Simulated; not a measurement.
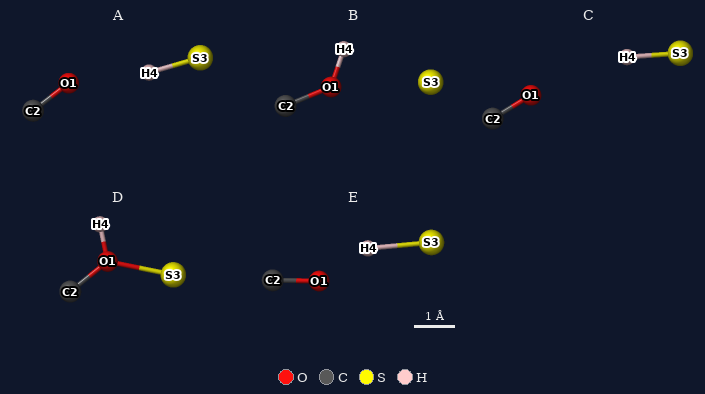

5 geometries from one relaxation of CHOS (charge −1), in shuffled order. A ball-and-stick model, seen face on.

The calculation used RKS PBE-D4/def2-SVPD. Settings: force threshold 0.03 eV/Å; at most 250 steps.

Q: Order the frames from highest to lowest energy.

A: D, B, E, A, C. They are steps 0, 4, 8, 10, 15, at +6.774 eV, +4.565 eV, +1.275 eV, +0.091 eV relative to the last. H4 moves most after the best rigid fit: 1.50 Å. By element the largest moves are H 1.50 Å, S 1.39 Å, O 1.26 Å, C 1.23 Å. Near-neighbour distances that change, for instance: C2–S3 2.663 → 5.072 Å, O1–S3 1.710 → 3.961 Å, O1–H4 0.970 → 2.640 Å, S3–H4 2.273 → 1.363 Å. New bonds form, among them: S3–H4 (2.27 → 1.36 Å). Bonds break, among them: O1–H4 (0.97 → 2.64 Å), O1–S3 (1.71 → 3.96 Å). After 15 geometry steps the energy has fallen by 6.774 eV. Largest force component: 5.1 eV/Å at the start, 0.012 eV/Å at the end. Cost: 12 s on 2 threads of Intel Xeon Platinum 8488C (shared host).
